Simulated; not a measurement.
C3H9B

Input

```
crystal:
  periodic: [false, false, false]
  atoms:
    - {symbol: B, position_ang: [-0.261489, 1.032257, 0.334904]}
    - {symbol: C, position_ang: [0.580096, -0.494753, 0.095817]}
    - {symbol: C, position_ang: [-0.245181, -1.735956, 0.372842]}
    - {symbol: C, position_ang: [-0.021930, 2.056493, -0.646750]}
    - {symbol: H, position_ang: [-0.235041, 0.317420, -0.708902]}
    - {symbol: H, position_ang: [-1.043308, 0.953978, 1.228695]}
    - {symbol: H, position_ang: [1.211408, -0.610850, -0.792704]}
    - {symbol: H, position_ang: [1.278577, -0.291439, 0.913079]}
    - {symbol: H, position_ang: [0.394450, -2.613603, 0.487229]}
    - {symbol: H, position_ang: [-0.827359, -1.618598, 1.288146]}
    - {symbol: H, position_ang: [-0.947854, -1.939198, -0.439156]}
    - {symbol: H, position_ang: [0.669860, 1.938515, -1.478219]}
    - {symbol: H, position_ang: [-0.552128, 3.005636, -0.654980]}
basis:
  gaussian: {orbitals: def2-TZVPP}
hamiltonian: {xc: pbe0, dispersion: d4}
output: {orbitals: {seedname: orbitals}}
```

Launched as:

```sh
dft run in.yaml --threads 4 --pin off --events-out ev --progress --plain --max-ram 9574MiB
```

A transition-state structure; geometry: PBE0-D4/def2-TZVP.

Method: RKS PBE0-D4/def2-TZVPP.

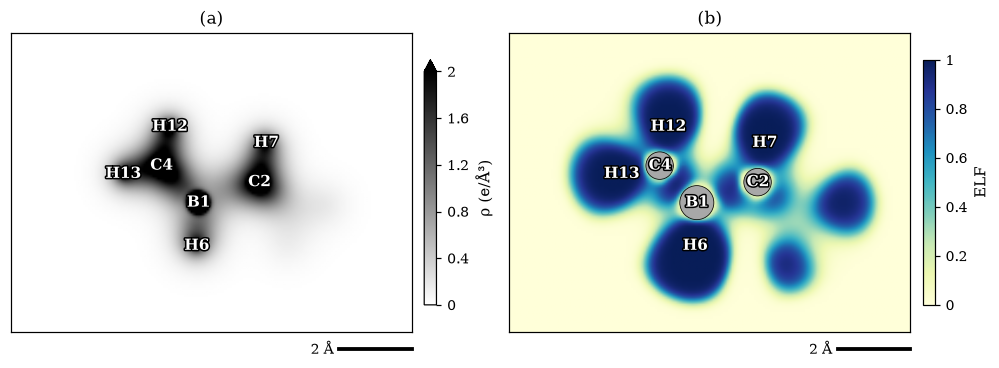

Figure 1. (a) electron density; (b) ELF on the plane of atoms B1, C4 and H12. Grey discs cover the atomic cores in the ELF map.

> Interpret the plot.

Atoms in the plane: B, C and H. C–B (1.44 Å): ρ at the midpoint is about 1.7 e/Å³; the ELF peaks at about 0.95 between the atoms, as expected for localised, covalent bonding. C–H (1.09 Å): the density is about 2 e/Å³ at the midpoint; the ELF climbs to about 1 towards the hydrogen, as it does in any bond to H (a covalent bond by its length). B–H (1.19 Å): ρ is about 1.2 e/Å³ halfway; the ELF climbs to about 1 towards the hydrogen (a covalent bond by its length).

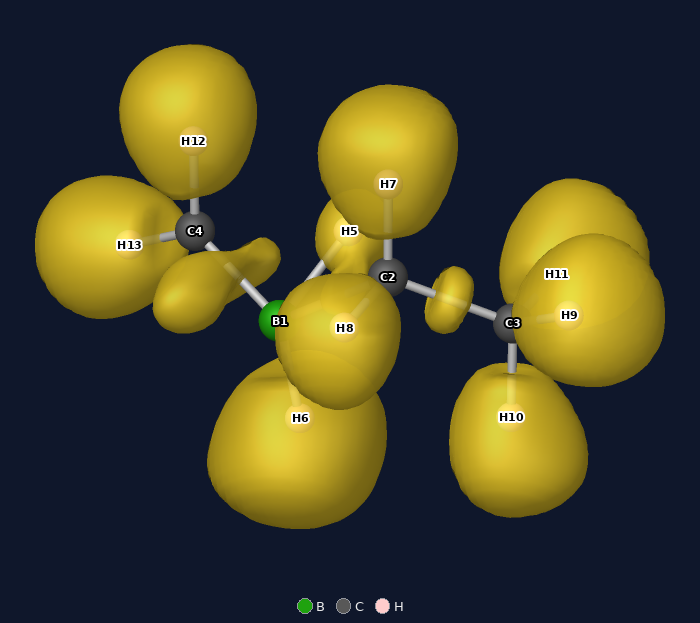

Figure 2. Isosurface of the electron localisation function at 0.85 (yellow), seen at a tilt. Core shells and regions of very low density are left out.

> Where are the electrons localised?

The ELF exceeds this value in one region between bonded B–C atoms (shared pairs), one region between bonded C–C atoms (shared pairs) and nine regions around hydrogen nuclei. Profiles from the grid: C–C (1.52 Å): the ELF peaks at about 0.95 between the atoms, as expected for localised, covalent bonding.

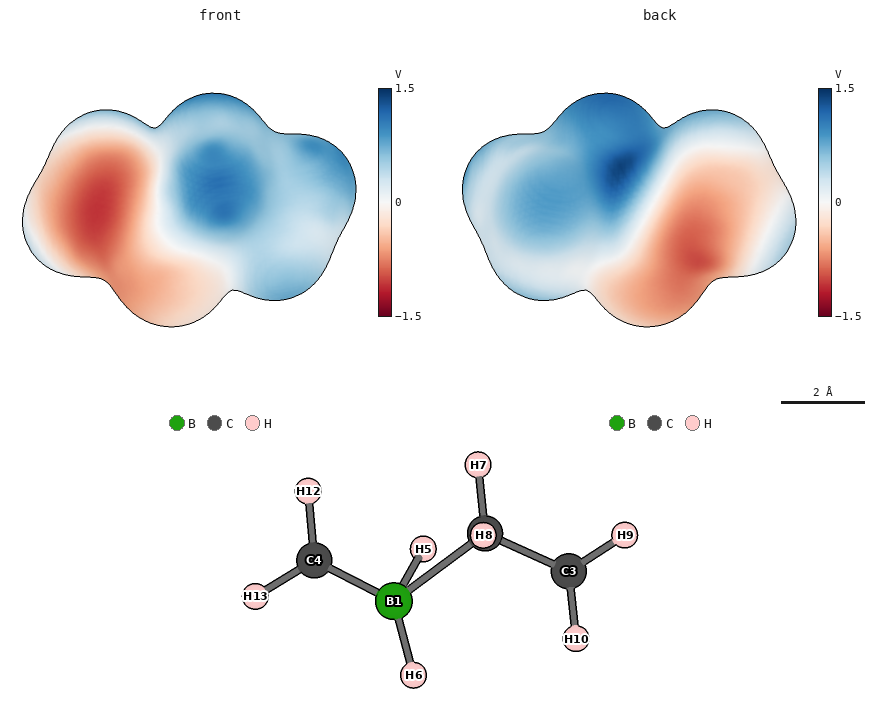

Figure 3. The molecular electrostatic potential painted on the density surface at 0.002 e/bohr³, seen from the front and from behind; red is negative and blue positive. The bare structure is drawn below in the same view.

> Where is the surface potential most negative and most positive?

The most negative region (about −1.1 V) lies over C4, the most positive (about +1.3 V) over H5.

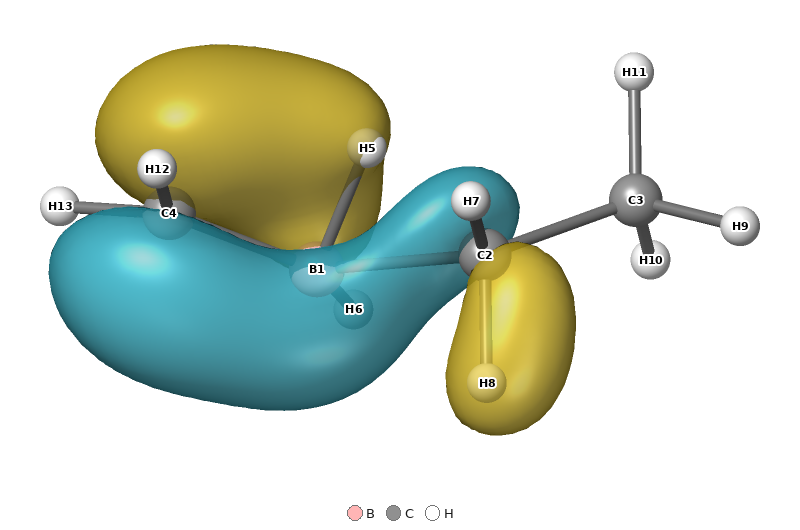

Figure 4. The HOMO at ±0.15 Å⁻³ᐟ² (yellow and cyan are the two phases), seen from one side.

> Where does this orbital lie, and at what energy?

By Hirshfeld shares it lies mainly on C4 (about 40 %), B1 (about 25 %) and C2 (about 10 %); π-bonding across C4–B1. Its energy is −6.55 eV.

Cost: the PBE0-D4/def2-TZVPP run behind this (13 atoms in its input) took 4.3 s on 4 threads of Intel Xeon at 2.5 GHz. The host was shared with other jobs. The program was a development build.
